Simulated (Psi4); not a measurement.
## HIO: excited-state calculation (part 1 of 3)

System: HIO (hypoiodous acid), SMILES OI.
Method: EOM-CC2/def2-SVPD, RHF, core potentials def2 (Psi4 1.11).

The geometry comes from this level: GFN2-xTB.

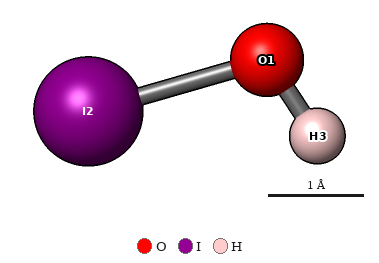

Figure 1. The structure (ball-and-stick view, seen on its broad side; atoms are numbered from 1 in the order of the input).

Input file (input.dat):
```
memory 1600 MB

molecule mol {
  0 1
  O
  I 1 R2
  H 1 R3 2 A3

  R2 = 1.964031
  R3 = 0.959949
  A3 = 107.38446
  units angstrom
  symmetry c1
}

set {
  basis              def2-SVPD
  scf_type           pk
  num_frozen_docc    5
  roots_per_irrep    [2]
  damping_percentage 10
  maxiter            60
}

E, wfn = properties('eom-cc2', properties=['oscillator_strength'], return_wfn=True)
print_variables()
```

Launched with:
```bash
psi4 -n 1 input.dat output.dat
```

Log:
```
Psi4 1.11 release

   => Loading Basis Set <=

    Name: DEF2-SVPD
    Role: ORBITAL
    Keyword: BASIS

    !!!  WARNING: ECP capability is in beta. Please check occupations closely.  !!!

         ---------------------------------------------------------
                                   SCF
                              RHF Reference
                        1 Threads,   1525 MiB Core
         ---------------------------------------------------------

  ==> Geometry <==

    Molecular point group: c1
    Full point group: Cs

    Geometry (in Angstrom), charge = 0, multiplicity = 1:

       Center              X                  Y                   Z               Mass
    ------------   -----------------  -----------------  -----------------  -----------------
         O            0.006415720068     1.729970683011     0.000000000000    15.994914619570
         I            0.006415720068    -0.234060316989     0.000000000000   126.904471900000
         H           -0.909684154026     2.016786134625     0.000000000000     1.007825032230

  Running in c1 symmetry.

  Rotational constants: A =     21.60546  B =      0.28582  C =      0.28208 [cm^-1]
  Rotational constants: A = 647715.32049  B =   8568.53293  C =   8456.66098 [MHz]
  Nuclear repulsion =   63.740804430491053

  Charge       = 0
  Multiplicity = 1
  Electrons    = 34
  Nalpha       = 17
  Nbeta        = 17

  ==> Algorithm <==

  SCF Algorithm Type is PK.
  DIIS enabled.
  MOM disabled.
  Fractional occupation disabled.
  Guess Type is SAD.
  Energy threshold   = 1.00e-10
  Density threshold  = 1.00e-10
  Integral threshold = 1.00e-12

  ==> Primary Basis <==

  Basis Set: DEF2-SVPD
    Blend: DEF2-SVPD
    Number of shells: 26
    Number of basis functions: 66
    Number of Cartesian functions: 71
    Spherical Harmonics?: true
    Max angular momentum: 2

  Core potential: DEF2-SVPD
    Number of shells: 4
    Number of ECP primitives: 29
    Number of ECP core electrons: 28
    Max angular momentum: 3

  ==> Integral Setup <==

  Using in-core PK algorithm.
   Calculation information:
      Number of atoms:                   3
      Number of AO shells:              26
      Number of primitives:             47
      Number of atomic orbitals:        71
      Number of basis functions:        66

      Integral cutoff                 1.00e-12
      Number of threads:                 1

  Performing in-core PK
  Using 4890732 doubles for integral storage.
  We computed 61410 shell quartets total.
  Whereas there are 61776 unique shell quartets.

  ==> DiskJK: Disk-Based J/K Matrices <==

    J tasked:                  Yes
    K tasked:                  Yes
    wK tasked:                  No
    Memory [MiB]:             1144
    Schwarz Cutoff:          1E-12

  Minimum eigenvalue in the overlap matrix is 2.0641991157E-03.
  Reciprocal condition number of the overlap matrix is 3.8838683997E-04.
    Using symmetric orthogonalization.

  ==> Pre-Iterations <==

  SCF Guess: Superposition of Atomic Densities via on-the-fly atomic UHF (no occupation information).

   -------------------------
    Irrep   Nso     Nmo
   -------------------------
     A         66      66
   -------------------------
    Total      66      66
   -------------------------

  ==> Iterations <==

                        Total Energy        Delta E     RMS |[F,P]|

   @RHF iter SAD:  -368.89239116565801   -3.68892e+02   0.00000e+00
   @RHF iter   1:  -371.81465958430920   -2.92227e+00   9.06893e-03 ADIIS/DIIS
   @RHF iter   2:  -371.96936201234769   -1.54702e-01   4.19991e-03 ADIIS/DIIS/DAMP=10%
   @RHF iter   3:  -371.87416013428390    9.52019e-02   8.45156e-04 ADIIS/DIIS/DAMP=10%
   @RHF iter   4:  -371.99095145918500   -1.16791e-01   3.86641e-04 ADIIS/DIIS/DAMP=10%
   @RHF iter   5:  -371.99178318048610   -8.31721e-04   8.72934e-05 DIIS/DAMP=10%
   @RHF iter   6:  -371.99422419357211   -2.44101e-03   3.79644e-05 DIIS/DAMP=10%
   @RHF iter   7:  -371.99512870571385   -9.04512e-04   9.18604e-06 DIIS/DAMP=10%
   @RHF iter   8:  -371.99498502840163    1.43677e-04   1.87910e-06 DIIS/DAMP=10%
   @RHF iter   9:  -371.99511971038407   -1.34682e-04   8.32513e-07 DIIS/DAMP=10%
   @RHF iter  10:  -371.99514682969027   -2.71193e-05   2.64973e-07 DIIS/DAMP=10%
   @RHF iter  11:  -371.99514151419504    5.31550e-06   1.01693e-07 DIIS/DAMP=10%
   @RHF iter  12:  -371.99514696120445   -5.44701e-06   2.98487e-08 DIIS/DAMP=10%
   @RHF iter  13:  -371.99514692214194    3.90625e-08   1.57114e-08 DIIS/DAMP=10%
   @RHF iter  14:  -371.99514612567066    7.96471e-07   5.69898e-09 DIIS/DAMP=10%
   @RHF iter  15:  -371.99514618694730   -6.12766e-08   1.36878e-09 DIIS/DAMP=10%
   @RHF iter  16:  -371.99514621926795   -3.23207e-08   4.84193e-10 DIIS/DAMP=10%
   @RHF iter  17:  -371.99514623813610   -1.88681e-08   1.44636e-10 DIIS/DAMP=10%
   @RHF iter  18:  -371.99514624177351   -3.63741e-09   1.50330e-10 DIIS/DAMP=10%
   @RHF iter  19:  -371.99514624289981   -1.12630e-09   1.17861e-10 DIIS/DAMP=10%
   @RHF iter  20:  -371.99514624127130    1.62851e-09   7.64572e-11 DIIS/DAMP=10%
   @RHF iter  21:  -371.99514624156132   -2.90015e-10   1.34645e-11 DIIS/DAMP=10%
   @RHF iter  22:  -371.99514624188004   -3.18721e-10   2.83503e-12 DIIS/DAMP=10%
   @RHF iter  23:  -371.99514624191698   -3.69482e-11   2.86639e-12 DIIS/DAMP=10%
  Energy and wave function converged.

  ==> Post-Iterations <==

    Orbital Energies [Eh]
    ---------------------

    Doubly Occupied:

       1A    -20.608013     2A     -7.779012     3A     -5.639454
       4A     -5.621073     5A     -5.620572     6A     -2.336191
       7A     -2.327723     8A     -2.327274     9A     -2.307945
      10A     -2.307944    11A     -1.340353    12A     -0.900106
      13A     -0.683360    14A     -0.564631    15A     -0.545649
      16A     -0.388167    17A     -0.375761

    Virtual:

      18A      0.017929    19A      0.079891    20A      0.088045
      21A      0.089804    22A      0.102767    23A      0.158941
      24A      0.189438    25A      0.196797    26A      0.197701
      27A      0.221592    28A      0.250719    29A      0.265163
      30A      0.282375    31A      0.322564    32A      0.369737
      33A      0.375199    34A      0.426214    35A      0.499358
      36A      0.601045    37A      0.639599    38A      0.643360
      39A      0.660052    40A      0.668839    41A      0.677493
      42A      0.686338    43A      0.741238    44A      0.788774
      45A      0.799621    46A      0.910388    47A      0.912891
      48A      0.955564    49A      0.991685    50A      1.243722
      51A      1.446319    52A      1.560798    53A      1.872627
      54A      1.926013    55A      1.987632    56A      2.184537
      57A      2.596283    58A      3.175969    59A      3.205304
      60A      3.368143    61A      3.380541    62A      4.249582
      63A     19.313778    64A     19.443402    65A     20.186495
      66A     56.776259

    Final Occupation by Irrep:
              A
    DOCC [    17 ]
    NA   [    17 ]
    NB   [    17 ]

  @RHF Final Energy:  -371.99514624191698

   => Energetics <=

    Nuclear Repulsion Energy =             63.7408044304910533
    One-Electron Energy =                -748.1254473923314663
    Two-Electron Energy =                 312.3894967199234429
    Total Energy =                       -371.9951462419169843

Computation Completed

Properties will be evaluated at   0.000000,   0.000000,   0.000000 [a0]

Properties computed using the SCF density matrix

 Multipole Moments:

 ------------------------------------------------------------------------------------
     Multipole            Electronic (a.u.)      Nuclear  (a.u.)        Total (a.u.)
 ------------------------------------------------------------------------------------

 L = 1.  Multiply by 2.5417464519 to convert [e a0] to [Debye]
 Dipole X            :          0.7599745           -1.3189634           -0.5589890
 Dipole Y            :        -19.1574176           18.9067924           -0.2506252
 Dipole Z            :          0.0000000            0.0000000            0.0000000
 Magnitude           :                                                    0.6126024

 ------------------------------------------------------------------------------------

	total time  =          1 seconds =       0.02 minutes
 MINTS: Wrapper to libmints.

   Calculation information:
      Number of threads:                 1
      Number of atoms:                   3
      Number of AO shells:              26
      Number of SO shells:              26
      Number of primitives:             47
      Number of atomic orbitals:        71
      Number of basis functions:        66

      Number of irreps:                  1
      Integral cutoff                 1.00e-12
      Number of functions per irrep: [  66 ]

 OEINTS: Overlap, kinetic, potential, dipole, and quadrupole integrals
         stored in file 35.

      Computing two-electron integrals...done
      Computed 855606 non-zero two-electron integrals.
        Stored in file 33.

	Wfn Parameters:
	--------------------
	Wavefunction         = EOM_CC2
	Number of irreps     = 1
	Number of MOs        = 66
	Number of active MOs = 61
	AO-Basis             = NONE
	Semicanonical        = false
	Reference            = RHF
	Print Level          = 1

	IRREP	# MOs	# FZDC	# DOCC	# SOCC	# VIRT	# FZVR
	-----	-----	------	------	------	------	------
	 A	   66	    5	    12	    0	    49	    0
	Transforming integrals...
	IWL integrals will be deleted.
	(OO|OO)...
	Presorting SO-basis two-electron integrals.
	Sorting File: SO Ints (nn|nn) nbuckets = 1
	Constructing frozen core operators
	Starting first half-transformation.
	Sorting half-transformed integrals.
	First half integral transformation complete.
	Starting second half-transformation.
	Two-electron integral transformation complete.
	(OO|OV)...
	Starting second half-transformation.
	Two-electron integral transformation complete.
	(OO|VV)...
	Starting second half-transformation.
	Two-electron integral transformation complete.
	(OV|OO)...
	Starting first half-transformation.
	Sorting half-transformed integrals.
	First half integral transformation complete.
	Starting second half-transformation.
	Two-electron integral transformation complete.
	(OV|OV)...
	Starting second half-transformation.
	Two-electron integral transformation complete.
	(OV|VV)...
	Starting second half-transformation.
	Two-electron integral transformation complete.
	(VV|OO)...
	Starting first half-transformation.
	Sorting half-transformed integrals.
	First half integral transformation complete.
	Starting second half-transformation.
	Two-electron integral transformation complete.
	(VV|OV)...
	Starting second half-transformation.
	Two-electron integral transformation complete.
	(VV|VV)...
	Starting second half-transformation.
	Two-electron integral transformation complete.
	Frozen core energy     =   -273.63270842033984

	Size of irrep 0 of <ab|cd> integrals:      5.765 (MW) /     46.118 (MB)
	Total:                                     5.765 (MW) /     46.118 (MB)

	Size of irrep 0 of <ia|bc> integrals:      1.412 (MW) /     11.294 (MB)
	Total:                                     1.412 (MW) /     11.294 (MB)

	Size of irrep 0 of tijab amplitudes:       0.346 (MW) /      2.766 (MB)
	Total:                                     0.346 (MW) /      2.766 (MB)

	Nuclear Rep. energy          =     63.74080443049105
	SCF energy                   =   -371.99514624191698
	One-electron energy          =   -291.39627910956756
	Two-electron energy          =    129.29303685752427
	Reference energy             =   -371.99514624189209

	total time  =          1 seconds =       0.02 minutes
            **************************
            *                        *
            *        CCENERGY        *
            *                        *
            **************************

    Nuclear Rep. energy (wfn)     =   63.740804430491053
    SCF energy          (wfn)     = -371.995146241916984
    Reference energy    (file100) = -371.995146241892087

    Input parameters:
    -----------------
    Wave function   =     EOM_CC2
    Reference wfn   =     RHF
    Brueckner       =     No
    Memory (Mbytes) =     1600.0
    Maxiter         =     60
    R_Convergence   =     1.0e-07
    E_Convergence   =     1.0e-08
    Restart         =     Yes
    DIIS            =     Yes
    AO Basis        =     NONE
    ABCD            =     NEW
    Cache Level     =     2
    Cache Type      =     LOW
    Print Level     =     1
    Num. of threads =     1
    # Amps to Print =     10
    Print MP2 Amps? =     No
    Analyze T2 Amps =     No
    Print Pair Ener =     No
    Local CC        =     No
    SCS-MP2         =     False
    SCSN-MP2        =     False
    SCS-CCSD        =     False
```

Cost: the Psi4 run behind this (3 atoms in its input) took 18 s of wall time on one thread of Intel Xeon Platinum 8488C (Sapphire Rapids). The host was shared with other jobs, which can slow a run.
